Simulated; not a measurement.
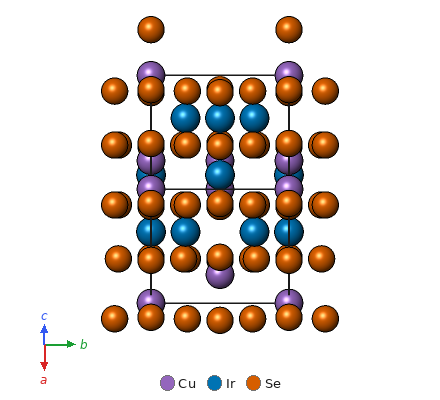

The structure, seen along [101]; the drawing may span several cells.

Given this structure, the geometry relaxed (final pressure about 3.1 GPa) with DFT, PAW plane waves, r2scan; the starting structure was generated, so it need not be a known form of this composition, written in its standard cell:

```cif
data_structure
_symmetry_space_group_name_H-M 'I4_1/amd:1'
_symmetry_Int_Tables_number 141
_cell_length_a 7.1757
_cell_length_b 7.1757
_cell_length_c 10.4802
_cell_angle_alpha 90.000
_cell_angle_beta 90.000
_cell_angle_gamma 90.000
_cell_volume 539.62
loop_
_atom_site_label
_atom_site_type_symbol
_atom_site_symmetry_multiplicity
_atom_site_Wyckoff_symbol
_atom_site_fract_x
_atom_site_fract_y
_atom_site_fract_z
_atom_site_occupancy
Cu1 Cu 4 a 0.00000 0.00000 0.00000 1
Ir1 Ir 8 d 0.50000 0.75000 0.12500 1
Se1 Se 16 h 0.00000 0.23651 0.38822 1
```

What does the kinematic electron diffraction pattern along [101] look like at 120 kV (B = 0.8 Å²)?

The spots form a rectangular net whose two shortest vectors correspond to d = 5.92 Å and 3.59 Å, 90.0° apart. They are 1 0 -1 and 0 2 0. The pattern has symmetry 2mm. The lattice centring (I) removes all reflections that break h + k + l = 2n; a glide plane extinguishes reflections such as 2 -2 -2, 2 2 -2; reflections such as 2 -4 -2, 2 4 -2 are allowed by the space group alone, but for these atoms absent or too weak to see.

Strongest reflections with d > 1.20 Å, one of each family (|F|² from tabulated Gaussian fits of the electron scattering factors, times a small damping for the curvature of the Ewald sphere):

```tsv
hkl	d (Å)	I (strongest = 100)
0 4 0	1.794	100
4 0 -4	1.480	38
1 2 -1	3.068	19
1 0 -1	5.921	14
3 0 -3	1.974	3
1 4 -1	1.717	3
```

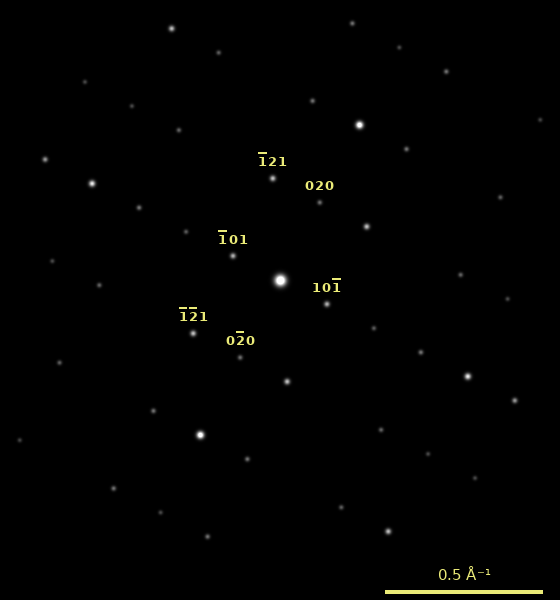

Calculated pattern, seen from the source side with [101] pointing towards the source.

The run behind this (14 atoms in its input) needed 4.7 min of wall time on 2 threads (processor not recorded). Launch command: `dft run input.yaml --threads 2 --pin off --max-ram 3584MiB --backend cpu --events-out ev --progress --plain --runs-dir out`. The program was a development build.
